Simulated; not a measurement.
# Calculations on SiNH₆Cl

**1. Relaxation**

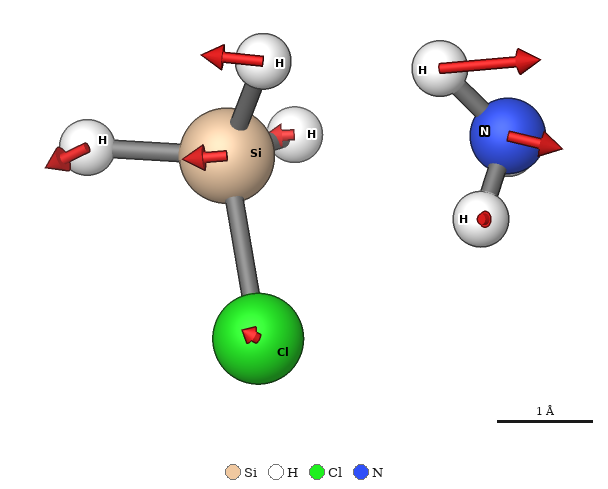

A relaxation of SiNH6Cl. The starting structure is drawn; red arrows show the displacements, 2 times their true length. The two geometries are superimposed by the best rigid fit.

The picture is a ball-and-stick view, seen at a tilt.

The run was meant to prepare an end point of a later path (reaction) calculation, from a guessed geometry; whether the relaxed structure still is that end point isn't judged here.

Computed with RKS PBE0/def2-SVP. Set-up: no spin polarisation; force threshold 0.03 eV/Å; at most 50 steps.

Atoms of which element are displaced furthest, and by how much?

Hydrogen: up to 0.56 Å, against 0.30 Å for nitrogen.

Describe the change and its energy.

An H atom moves most after the best rigid fit: 0.56 Å. By element the largest moves are H 0.56 Å, N 0.30 Å, Si 0.24 Å, Cl 0.11 Å. Among the contacts that change: H–Si 1.470 → 1.488 Å, H–N 1.034 → 1.019 Å, Cl–Si 2.076 → 2.072 Å. Bond angles that change, for instance: Cl–Si–H 105.3° → 107.8°. The energy falls by 0.153 eV in 7 geometry steps. The largest force component goes from 0.71 to 0.023 eV/Å. Cost: 27 s on 1 thread of Arm Neoverse V1, with other jobs on the host, peak memory 0.15 GiB.

**2. Relaxation**

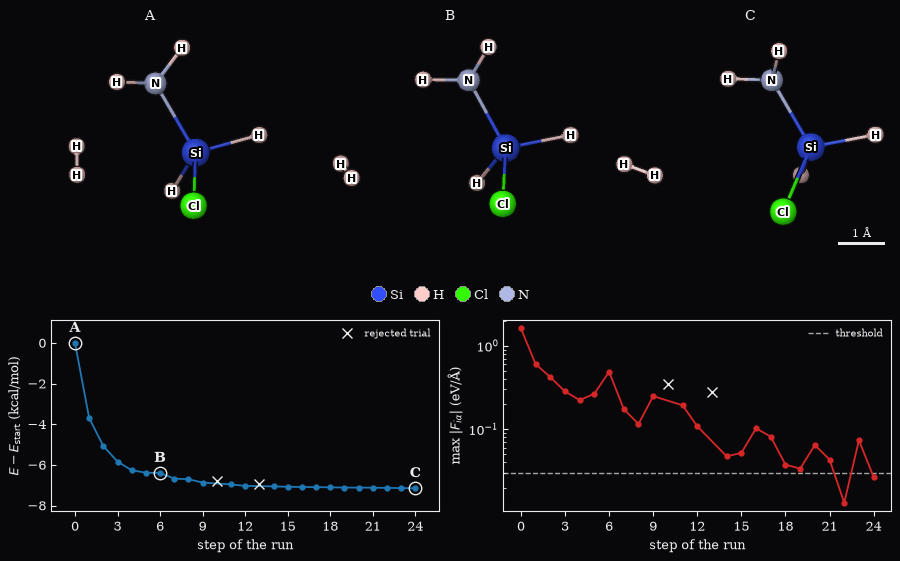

Frames of a relaxation of SiNH$_{6}$Cl, marked on the history of the run. The picture is a ball-and-stick view, seen at a tilt.

The run was meant to prepare an end point of a later path (reaction) calculation, from a guessed geometry; whether the relaxed structure still is that end point isn't judged here.

Level of theory: RKS PBE0/def2-SVP. Set-up: no spin polarisation; force threshold 0.03 eV/Å; at most 50 steps.

**Describe the path.**

Over 22 accepted moves (24 points after the start) the energy falls by 7.15 kcal/mol. The largest force component goes from 1.6 to 0.027 eV/Å. The line search rejected the trial steps at points 10, 13 of the run, counted from 0. The forces were under the threshold at step 22 (counted from 0), but the run went on from there. The largest move after the best rigid fit is that of an H atom, 1.41 Å. By element the largest moves are H 1.41 Å, Cl 0.49 Å, N 0.42 Å, Si 0.37 Å. Among the contacts that change: N–Si 1.778 → 1.714 Å, H–H 0.718 → 0.762 Å, Cl–Si 2.083 → 2.093 Å, H–Si 1.481 → 1.486 Å. Among the angles between lasting bonds that change: Si–N–H 113.7° → 119.9°, H–Si–N 112.8° → 108.7°, H–Si–N 105.4° → 108.4°. Among other motions, groups turn about N–Si by about 30°. The run took 75 s on 1 thread of Arm Neoverse V1, with other jobs on the host, peak memory 0.15 GiB. From step 0 to 6: an H atom moves most (0.89 Å), energy −6.40 kcal/mol. From step 6 to 24: an H atom moves most (0.80 Å), energy −0.75 kcal/mol.

```
step  E − E(0), kcal/mol  largest force component, eV/Å      note
   0                0.00                         1.6161          
   1               -3.70                         0.6044          
   2               -5.07                         0.4216          
   3               -5.84                         0.2838          
   4               -6.27                         0.2236          
   5               -6.38                         0.2668          
   6               -6.40                         0.4894          
   7               -6.67                         0.1744          
   8               -6.70                         0.1155          
   9               -6.87                         0.2494          
  10               -6.80                         0.3525  rejected
  11               -6.96                         0.1938          
  12               -7.03                         0.1085          
  13               -6.93                         0.2832  rejected
  14               -7.06                         0.0473          
  15               -7.08                         0.0520          
  16               -7.09                         0.1025          
  17               -7.09                         0.0815          
  18               -7.10                         0.0377          
  19               -7.11                         0.0337          
  20               -7.12                         0.0646          
  21               -7.12                         0.0433          
  22               -7.13                         0.0131          
  23               -7.14                         0.0737          
  24               -7.15                         0.0268
```

**3. Path**

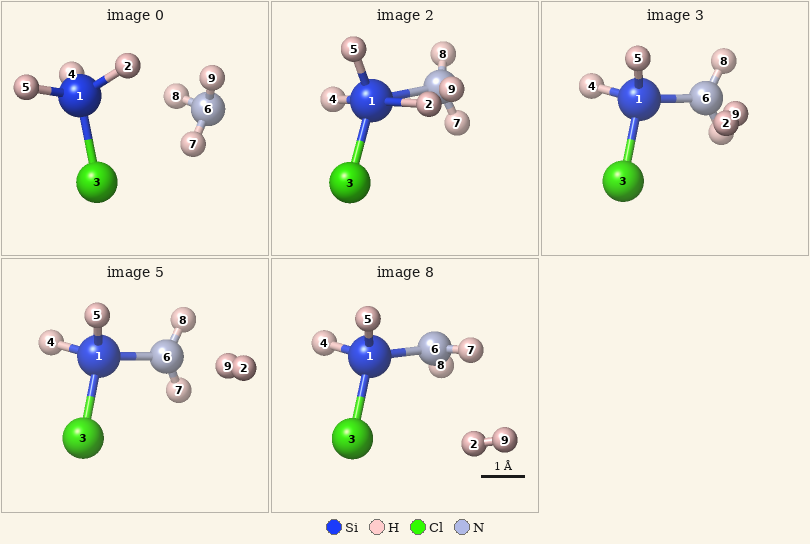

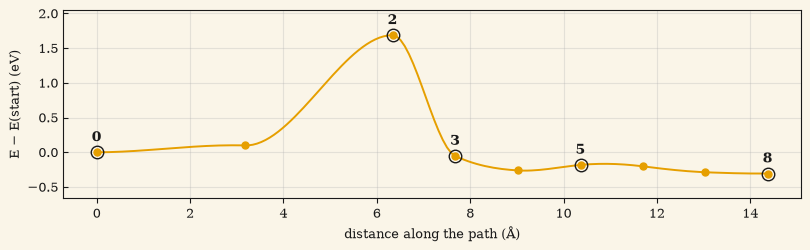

A nudged-elastic-band calculation for SiNH₆Cl, made up at the start of SiH3Cl and NH$_{3}$. Images are numbered from 0 (start) to 8 (end). The picture is a ball-and-stick view, seen at a tilt.

Method: RKS PBE0/def2-SVP. Set-up: 7 movable images; climbing image; force threshold 0.05 eV/Å; iteration limit 60; starting path through a guess of the saddle point.

Question: What happens along the path, and what is the barrier?

Answer: The path has more than one stage, and so few images may leave a stage unresolved. Breaking: N6–H9 (1.02 → 1.25 at the top → 3.79 Å), Si1–H2 (1.49 → 1.81 at the top → 3.60 Å). Forming: H2–H9 (2.73 → 1.10 at the top → 0.76 Å), Si1–N6 (3.57 → 1.89 at the top → 1.71 Å). The energy climbs by 1.69 eV to image 2 and then falls by 1.99 eV, so the end point sits at −0.31 eV. The profile has 2 maxima (images 2, 5) with a dip at image 4 (−0.26 eV), so the process runs in steps. The band converged in 39 iterations. The largest component of the band force went from 15 to 0.041 eV/Å. The climbing image converged on the top of the path. Its vibrational analysis gives one imaginary mode (1421i cm⁻¹), as a transition state must have.

Limits of the set-up: the start holds two separate molecules, 2.7 Å apart at their closest, whose relative position is a soft coordinate and is computed without a dispersion correction.

Cost: 13 min on 1 thread of Arm Neoverse V1 (shared host), peak memory 0.18 GiB.
